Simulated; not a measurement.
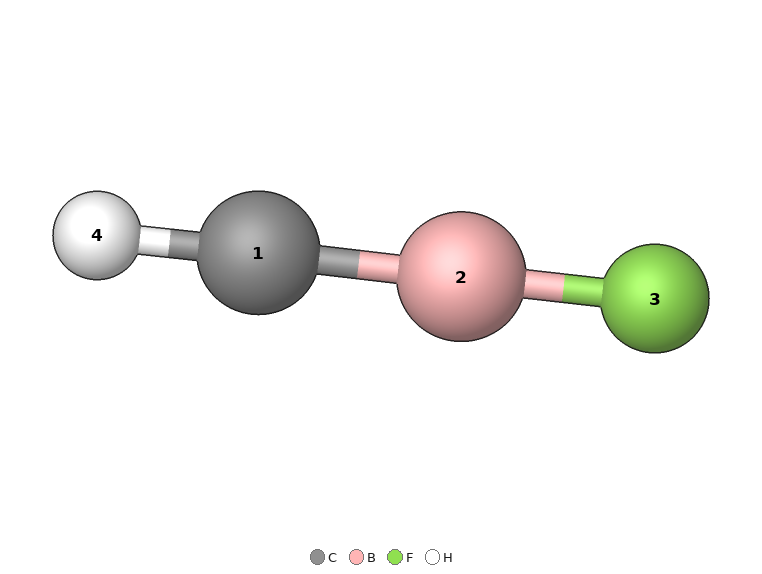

Numbered structure. The species is neutral and a spin doublet. The geometry was computed by an optimisation with PBE-D4/def2-SVP. No frequency run is at hand to confirm it as a minimum.

Question: Describe the coordination of atom 1.

Answer: C1 has 2 neighbours (B2 at 1.37, H4 at 1.09 Å); the arrangement is linear.

Question: What is the geometry at B2?

Answer: B2 has 2 neighbours (C1 at 1.37, F3 at 1.30 Å); the arrangement is linear.

Timing: the run behind this (4 atoms in its input) took 51 s (wall time) on 2 threads of Intel Xeon Platinum 8488C. The host was shared, so the time is rough. The program was a development build.
